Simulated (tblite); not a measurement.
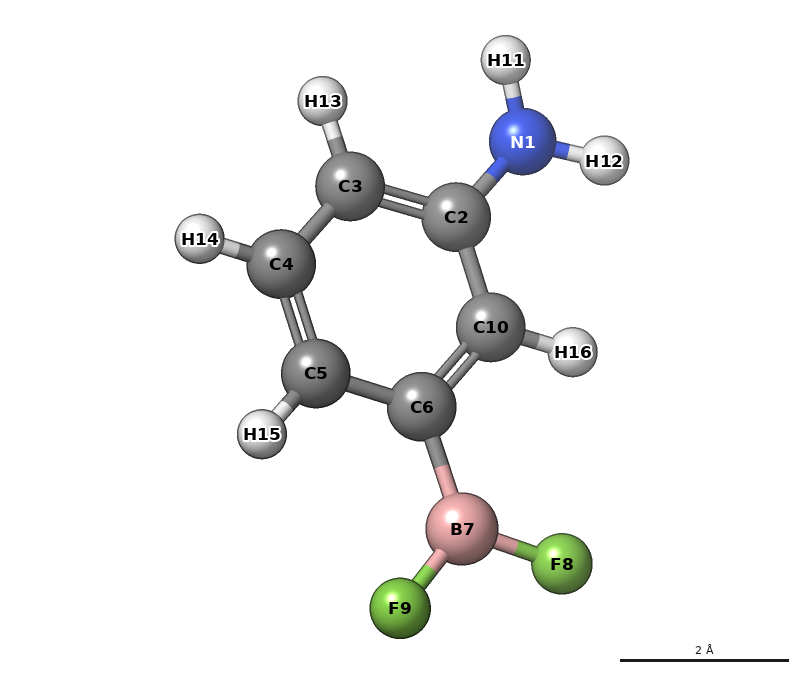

Atoms carry their numbers in the input. The computed structure is the end point of a GFN2-xTB optimisation. A GFN2-xTB frequency run at this geometry shows a minimum.

Which atoms are bonded, and how long are the bonds?

```tsv
bond	length (Å)	order
N1–C2	1.376	single
N1–H11	1.006	single
N1–H12	1.006	single
C2–C3	1.398	aromatic
C2–C10	1.393	aromatic
C3–C4	1.382	aromatic
C3–H13	1.081	single
C4–C5	1.382	aromatic
C4–H14	1.080	single
C5–C6	1.400	aromatic
C5–H15	1.079	single
C6–B7	1.549	single
C6–C10	1.396	aromatic
B7–F8	1.324	single
B7–F9	1.322	single
C10–H16	1.081	single
```

The GFN2-xTB harmonic vibrations run behind this (16 atoms in its input) took 0.92 s of wall time on one thread of Arm Neoverse N1, with a peak memory of 0.18 GiB. The host was shared, so the time is rough.
